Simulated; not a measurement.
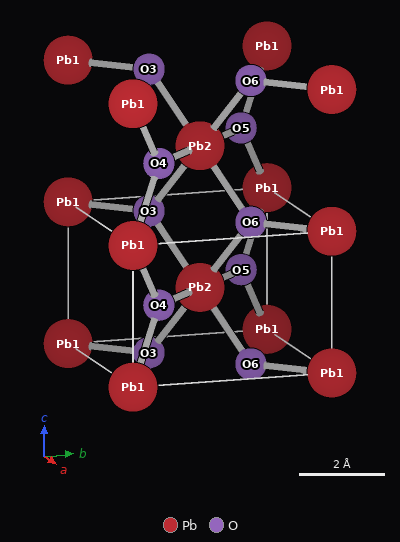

Figure 1. The structure as given in the input (ball-and-stick view of the cell of the calculation, repeated 1 × 1 × 2, seen slightly off an axis; atoms are numbered from 1 in the order of the input). An atom can appear more than once, as a periodic image. Near neighbours in the periodic cell (some may lie outside the picture): Pb has 6 O at 2.14 to 2.18 Å; O has 3 Pb at 2.14 to 2.18 Å.

## Run report: PbO2, single-point calculation

PbO2 (P4₂/mnm, 6 atoms in the cell), computed with DFT, PBE, plane waves, PAW, no spin polarisation.

The structure was built on a prototype by a generator; it need not be a known phase. Figures and captions count atoms from 1; the log counts them from 0 in places.

## Input
```yaml
crystal:
  lattice:
    - [4.931169307738, 8.920805122815e-34, 0.0]
    - [8.920805122815e-34, 4.931169307738, 0.0]
    - [0.0, 0.0, 3.424499297858]
  atoms:
    - { symbol: Pb, position: [1.179244205636e-19, 3.430528598214e-19, 0.0] }
    - { symbol: Pb, position: [0.5, 0.5, 0.5] }
    - { symbol: O, position: [0.3070318416557, 0.3070318416557, 0.0] }
    - { symbol: O, position: [0.8070318416557, 0.1929681583443, 0.5] }
    - { symbol: O, position: [0.1929681583443, 0.8070318416557, 0.5] }
    - { symbol: O, position: [0.6929681583443, 0.6929681583443, 0.0] }
basis:
  ecutwfc: 420
  ecutrho_ratio: 4
kpoints:
  mp_grid: { grid: [6, 6, 8] }
hamiltonian:
  xc: pbe
scf:
  occupations: { method: gaussian, width: 0.05 }
  mixing: { algorithm: anderson, beta: 0.3, ndim: 2 }
output:
  forces: true
  stress: true
```

Hardware: 4 threads of Arm Neoverse V1, 24 GiB of memory available, shared host.

Launch command:
```bash
dft run input.yaml --threads 4 --pin off --max-ram 8192MiB --backend cpu --events-out ev --progress --plain --runs-dir out
```

## The program's output
```
Engine: dft, aarch64-unknown-linux-gnu
Pseudopotentials: kind: paw
Pseudopotential: Pb, paw, valence charge 14, recommended cutoff 420 eV (normal), Pb.paw
Pseudopotential: O, paw, valence charge 6, recommended cutoff 420 eV (normal), O.paw
Functional definition: PBE
  parameter kappa = 0.804
  parameter beta = 0.06672455060314922
  exchange = pbe_x(kappa = kappa, mu = beta*pi^2/3)
  correlation = pbe_c(beta = beta)
Crystal: 6 atoms, lattice volume = 83.272 Å³
Basis set: ecut = 420 eV, 1623 PW (Γ), exchange–correlation on 72×72×48 points (8 copies of the dense FFT grid, shifted against one another)
Bands: 32, of which v1, the nominal top of the filled ones, is band 26 counted from 1 (25 counted from 0)
Symmetry: 16 space group operations
Space group: P42/mnm (ITA 136), of the structure as read, at distance tolerance 4.4e-5 Å
k-points: 50 of 288
Non-local potential: Pb, projectors of the file, l = 0: 2, l = 1: 2, l = 2: 2, l = 3: 2
Non-local potential: O, projectors of the file, l = 0: 2, l = 1: 2, l = 2: 1
PAW form: soft (Blöchl's): semilocal exchange-correlation on the pseudo side does not see the compensation charge
PAW one-centre angular grid: Pb, 590 points (default); XC on 64 Gauss nodes
PAW one-centre angular grid: O, 110 points (default); XC on 64 Gauss nodes
Initial density: superposition of atomic densities (neutral atoms: chi_scale 0, normalization atom), corrected by the library's trained network
Initial wavefunctions: pseudopotential atomic-orbital guess
Functional: x = pbe(κ = 0.804, μ = 0.2195149727645171), c = pbe(β = 0.06672455060314922)
SCF iter   1: F=—  HF=-26077.320496 eV  |F-HF|=—  |Δ(HF+E_count)|=         —  Δρ=3.55e-3  dr2=7.40e-3  ethr=1.77e-3  ⟨swp⟩=6.6  Hψ=7372  notcnv=0  defer=4
preconditioner: auto → Resta (q_TF=auto, 2.522 Å⁻¹)  ε∞=4.2  [insulator: Δε(μ)=0.104 eV  Ē_g=16.396 eV  σ=0.050 eV  W_gap=0.84  n_scr=18 (ndim 2)  ℏωp=29.3 eV  f_vac=0.048  D(μ)=0.11/eV (n_scr^D=0)  ε∞_Penn≈4.2]
SCF iter   2: F=—  HF=-26077.320544 eV  |F-HF|=—  |Δ(HF+E_count)|=   4.80e-5  Δρ=2.00e-3  dr2=2.09e-3  ethr=1.42e-5  ⟨swp⟩=2.0  Hψ=3295  notcnv=0  defer=24  κ⁻¹=1.0e0(r=1)
SCF iter   3: F=—  HF=-26077.320722 eV  |F-HF|=—  |Δ(HF+E_count)|=   1.78e-4  Δρ=1.11e-3  dr2=6.42e-4  ethr=4.03e-6  ⟨swp⟩=2.7  Hψ=2616  notcnv=0  defer=4  κ⁻¹=1.0e0(r=1)
automatic band count: iteration 3 solves 31 bands in place of 32: the levels show a gap, and the empty bands left out lie too high to hold charge; the band table lists the bands solved (type scf.n_extra_bands for more)
SCF iter   4: F=—  HF=-26077.320894 eV  |F-HF|=—  |Δ(HF+E_count)|=   1.72e-4  Δρ=5.23e-4  dr2=1.84e-4  ethr=1.23e-6  ⟨swp⟩=1.8  Hψ=2516  notcnv=0  defer=4  κ⁻¹=1.0e0(r=1)
SCF iter   5: F=—  HF=-26077.320972 eV  |F-HF|=—  |Δ(HF+E_count)|=   7.86e-5  Δρ=2.60e-4  dr2=3.21e-5  ethr=3.53e-7  ⟨swp⟩=3.0  Hψ=2961  notcnv=0  defer=4  κ⁻¹=1.0e0(r=1)
SCF iter   6: F=—  HF=-26077.320821 eV  |F-HF|=—  |Δ(HF+E_count)|=   1.52e-4  Δρ=2.15e-4  dr2=1.34e-5  ethr=6.18e-8  ⟨swp⟩=2.1  Hψ=1818  notcnv=0  defer=4  κ⁻¹=1.0e0(r=1)
SCF iter   7: F=—  HF=-26077.320829 eV  |F-HF|=—  |Δ(HF+E_count)|=   8.13e-6  Δρ=1.54e-4  dr2=5.33e-6  ethr=2.58e-8  ⟨swp⟩=2.1  Hψ=1796  notcnv=0  defer=4  κ⁻¹=1.0e0(r=1)
SCF iter   8: F=—  HF=-26077.320832 eV  |F-HF|=—  |Δ(HF+E_count)|=   3.01e-6  Δρ=9.22e-5  dr2=2.05e-6  ethr=1.02e-8  ⟨swp⟩=2.1  Hψ=1817  notcnv=0  defer=4  κ⁻¹=1.0e0(r=1)
SCF iter   9: F=—  HF=-26077.320833 eV  |F-HF|=—  |Δ(HF+E_count)|=   7.07e-7  Δρ=4.74e-5  dr2=8.66e-7  ethr=3.95e-9  ⟨swp⟩=2.3  Hψ=1999  notcnv=0  defer=4  κ⁻¹=1.0e0(r=1)
SCF iter  10: F=—  HF=-26077.320833 eV  |F-HF|=—  |Δ(HF+E_count)|=   9.01e-8  Δρ=2.74e-5  dr2=4.62e-7  ethr=1.67e-9  ⟨swp⟩=1.1  Hψ=1522  notcnv=0  defer=4  κ⁻¹=1.0e0(r=1)
SCF iter  11: F=—  HF=-26077.320833 eV  |F-HF|=—  |Δ(HF+E_count)|=   2.30e-8  Δρ=1.79e-5  dr2=2.38e-7  ethr=8.89e-10  ⟨swp⟩=1.2  Hψ=1550  notcnv=0  defer=4  κ⁻¹=1.0e0(r=1)
SCF iter  12: F=—  HF=-26077.320833 eV  |F-HF|=—  |Δ(HF+E_count)|=   4.08e-8  Δρ=1.49e-5  dr2=1.34e-7  ethr=4.58e-10  ⟨swp⟩=1.3  Hψ=1548  notcnv=0  defer=4  κ⁻¹=1.0e0(r=1)
SCF iter  13: F=-26077.320833 eV  HF=-26077.320833 eV  |F-HF|=6.11e-8  |Δ(HF+E_count)|=   5.67e-8  Δρ=1.18e-5  dr2=6.11e-8  ethr=1.92e-10  ⟨swp⟩=4.9  Hψ=5245  notcnv=0
SCF 1 converged in 13 iterations: F = -26077.320833 eV  dr2 = 6.11e-8
  greatest PAW one-centre occupation: 0.988 electrons in one spin orbital (limit 2), on the Pb atom at site 1 (counted from 0), in its partial waves of l = 2
```

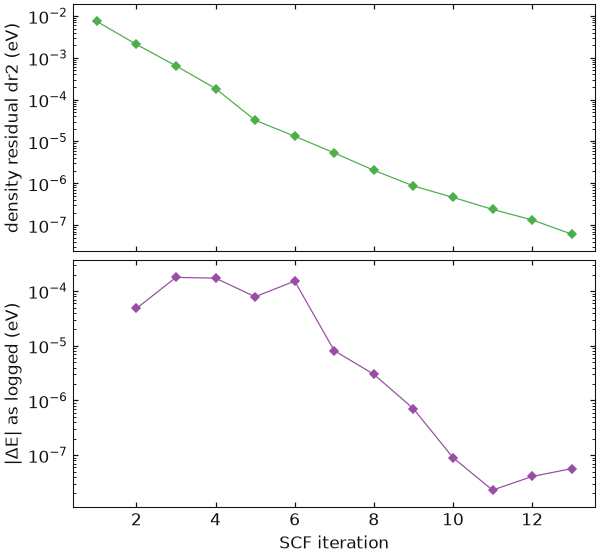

Figure 2. Convergence of the self-consistent field: density residual dr2 and size of the energy change against the SCF iteration. The residual falls at every step.

```
SCF converged after 13 iterations
Stability not checked: this state was not tested for a lower state beside it, because the mixer in use, unlike msr1, does not test its closes by its own steps (another_mixer; see scf.mixing.algorithm and scf.lower_state_search)
Free energy (F): -26077.320833 eV
Harris-Foulkes:  -26077.320833 eV  (|F-HF|=6.11e-8)
Internal energy: -26077.320697 eV  (E = F + TS)
E sigma→0 (E₀):  -26077.320765 eV
Entropy (-TS):   -0.000136 eV (-0.023 meV/atom)
Fermi energy:    8.239710 eV
--- Per-component energies (eV) ---
  E_band       = -71.085288
  E_kinetic    = 1284.296402
  E_local      = -3384.640350  (includes V_loc(G=0)·N_el)
  E_nonlocal   = 904.787486
  E_hartree    = 1303.851734
  E_xc         = -727.022687
  E_vxc        = -630.750131  (∫ρ·V_xc dr)
  E_paw        = -21469.256934  (= ΣΔE_a)
  E_vpaw       = -852.481836  (= ΣTr[D̂ρ^β])
  E_aug_tail   = 0.009660  (compensation charges beyond the density's cutoff)
  E_ewald      = -3989.346008
  E_smearing   = -0.000136  (= −TS)
  E_closure    = 0.000000  (closes the sum)
  Σ components = -26077.320833   (vs F -26077.320833, Δ=0.00e0)
--- Forces (eV/Å), atoms counted from 1 ---
  atom   1  Pb     0.00000000     0.00000000     0.00000000
  atom   2  Pb     0.00000000     0.00000000    -0.00000000
  atom   3  O      0.00236835     0.00236835    -0.00000000
  atom   4  O      0.00236835    -0.00236835     0.00000000
  atom   5  O     -0.00236835     0.00236835    -0.00000000
  atom   6  O     -0.00236835    -0.00236835     0.00000000
  max |Σ_I F_I| component: 4.34e-18 eV/Å
--- Stress (GPa, compression-positive) ---
        8.373748       0.000000       0.000000
        0.000000       8.373748       0.000000
        0.000000       0.000000       8.469419
  P = ⅓ Tr σ = 8.4056 GPa (84.056 kbar)
```

## Results in brief

| quantity | value |
| --- | --- |
| outcome | converged |
| space group (tolerance 0.01 Å) | P4₂/mnm (136) |
| electrons treated | 52 |
| free energy | −26077.3208 eV |
| Fermi energy | 8.240 eV |
| pressure | 8.41 GPa |
| largest force (length of the vector) | 0.003 eV/Å |
| wall time | 3.2 s (CPU time 11 s) |
| peak memory | 0.42 GiB |

## Notes

Settings chosen away from the usual ones: scf.mixing.algorithm = "anderson", scf.mixing.beta = 0.3, scf.mixing.ndim = 2. Spin–orbit coupling is left out, which matters for Pb. The cell is under a pressure of 8.4 GPa at this level, so it is not at its equilibrium volume.
